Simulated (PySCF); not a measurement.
# NMR shielding calculation, with input and output: C4H7BO

C4H7BO, SMILES BC(=C)OC=C, computed with GIAO PBE0/pcSseg-1 NMR shielding, non-relativistic, IEF-PCM tetrahydrofuran (PySCF 2.14.0).

The geometry comes from this level: PBE0-D3(BJ)/def2-SVP. It belongs to a series of runs on one base structure; here: solvent tetrahydrofuran. Figures and captions count atoms from 1; the log counts them from 0 in places.

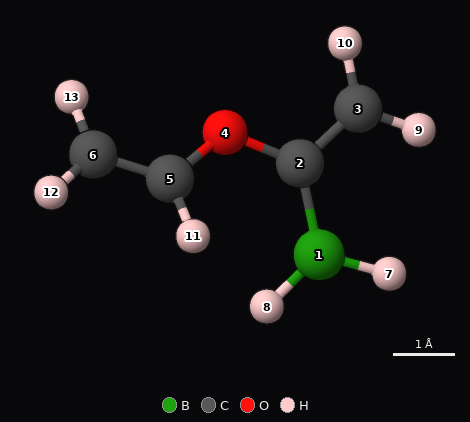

Figure 1. The input geometry (ball-and-stick view, seen at a tilt; atoms are numbered from 1 in the order of the input).

Input file:
```
{"job": {"kind": "nmr", "xc": "PBE0", "basis": "pcSseg-1", "solvent": "tetrahydrofuran", "pop": false}, "charge": 0, "multiplicity": 1}
B     -1.239108    -1.094784    -0.825311
C     -0.858736     0.305972    -0.295212
C     -1.769480     1.298957    -0.408094
O      0.257141     0.580829     0.442622
C      1.354251    -0.204328     0.343308
C      2.391634    -0.069345     1.167525
H     -2.196996    -1.172225    -1.553454
H     -0.648340    -2.097412    -0.505886
H     -2.684672     1.131001    -0.975474
H     -1.620425     2.267234     0.080070
H      1.339331    -0.938677    -0.469496
H      3.270678    -0.699685     1.035237
H      2.381066     0.668124     1.972671
```

The first line tells a small driver script what to run in PySCF; the rest is the geometry in Å.

Command:
```bash
OMP_NUM_THREADS=1 python <driver script> task.json out
```

The program's output:
```
coarse grid: 10856 points
cycle   1  E = -256.1980167366  dE =  6.501e-01  |g| = 4.750e-01  |ddm| = 3.100e+00
cycle   2  E = -256.1807253518  dE =  1.729e-02  |g| = 5.788e-01  |ddm| = 6.956e-01
cycle   3  E = -256.2437263510  dE = -6.300e-02  |g| = 7.530e-02  |ddm| = 3.859e-01
cycle   4  E = -256.2447844645  dE = -1.058e-03  |g| = 2.178e-02  |ddm| = 5.907e-02
cycle   5  E = -256.2448717709  dE = -8.731e-05  |g| = 1.022e-02  |ddm| = 2.029e-02
cycle   6  E = -256.2448955890  dE = -2.382e-05  |g| = 2.873e-03  |ddm| = 9.096e-03
cycle   7  E = -256.2448975626  dE = -1.974e-06  |g| = 5.636e-04  |ddm| = 2.658e-03
final grid: 104856 points
cycle   8  E = -256.2906195557  dE = -2.282e-05  |g| = 1.031e-02  |ddm| = 2.283e-02
cycle   9  E = -256.2905972462  dE =  2.231e-05  |g| = 1.537e-02  |ddm| = 1.452e-02
cycle  10  E = -256.2906397608  dE = -4.251e-05  |g| = 1.768e-03  |ddm| = 9.090e-03
cycle  11  E = -256.2906405144  dE = -7.536e-07  |g| = 3.184e-04  |ddm| = 1.618e-03
cycle  12  E = -256.2906405358  dE = -2.142e-08  |g| = 1.102e-04  |ddm| = 2.746e-04
cycle  13  E = -256.2906405388  dE = -2.959e-09  |g| = 2.513e-05  |ddm| = 9.626e-05
cycle  14  E = -256.2906405389  dE = -1.776e-10  |g| = 7.865e-06  |ddm| = 2.794e-05
```

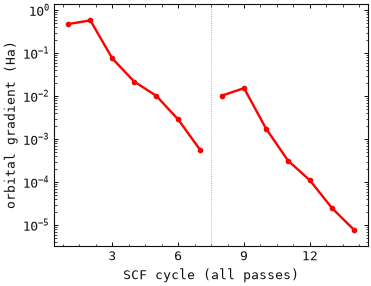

Figure 2. Convergence of the self-consistent field: orbital gradient against the SCF cycle. The dotted line marks the change from a coarse to the final integration grid. The first 7 cycles use a coarse grid, the final grid takes over at cycle 8, and the field converges after 14 cycles in all.

```
converged SCF energy = -256.2906405389

GIAO shielding tensors (ppm)
atom      isotropic    diamagn.    paramagn.     s11        s22        s33       span
  0 B       31.647     195.141    -163.494    -22.829     -7.421    125.190    148.019
  1 C        5.687     253.954    -248.268   -102.062     15.876    103.246    205.308
  2 C       42.426     255.405    -212.978    -59.197     40.291    146.185    205.382
  3 O      133.179     400.350    -267.171     63.982     84.577    250.978    186.996
  4 C       27.400     256.015    -228.615    -79.725     63.173     98.751    178.475
  5 C       89.755     255.720    -165.966    -10.099    116.172    163.192    173.291
  6 H       24.818      29.689      -4.871     19.786     26.748     27.920      8.134
  7 H       24.333      29.914      -5.581     18.827     26.013     28.160      9.334
  8 H       25.119      29.218      -4.098     22.765     24.500     28.093      5.328
  9 H       24.758      30.149      -5.391     21.562     24.277     28.436      6.874
 10 H       24.303      32.088      -7.786     22.404     23.479     27.025      4.620
 11 H       26.712      28.675      -1.964     24.947     25.626     29.562      4.615
 12 H       26.376      30.576      -4.200     23.979     24.890     30.260      6.281
```

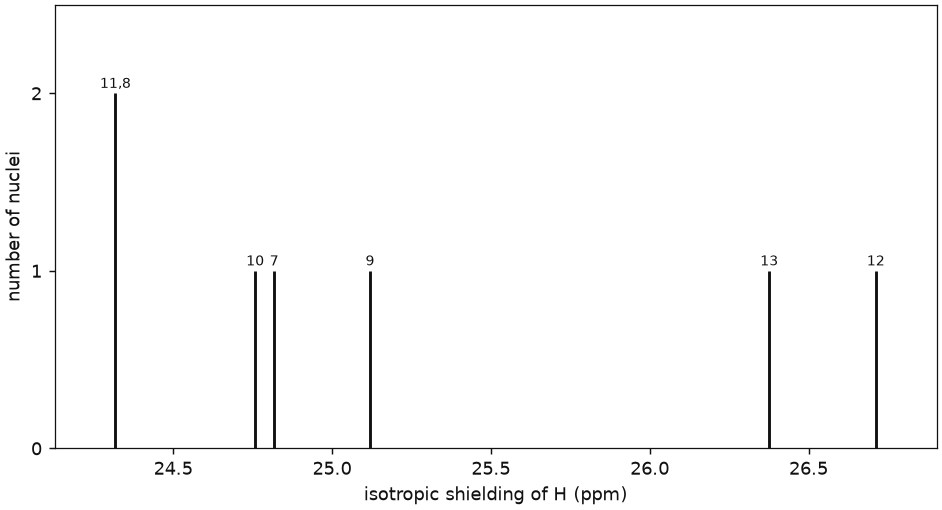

Figure 3. Isotropic shieldings of the hydrogen nuclei in this fixed geometry, labelled by atom number; shielding grows to the right, so chemical shift grows to the left. The least shielded is H11 (24.3 ppm), the most shielded H12 (26.7 ppm).

Key numbers:

| quantity | value |
| --- | --- |
| outcome | converged |
| total energy | −256.290641 hartree |
| HOMO | −6.62 eV |
| LUMO | −2.19 eV |
| dipole moment | 1.02 D |
| isotropic shielding, B | 31.6 ppm |
| isotropic shielding, C | 5.7 to 89.8 ppm |
| isotropic shielding, O | 133.2 ppm |
| isotropic shielding, H | 24.3 to 26.7 ppm |
| hardware | 1 CPU thread, shared host |
| wall time | 11 s |
| peak memory | 0.78 GiB |

Hardware used: one thread of Intel Xeon Platinum 8559C. The machine was shared with other jobs.
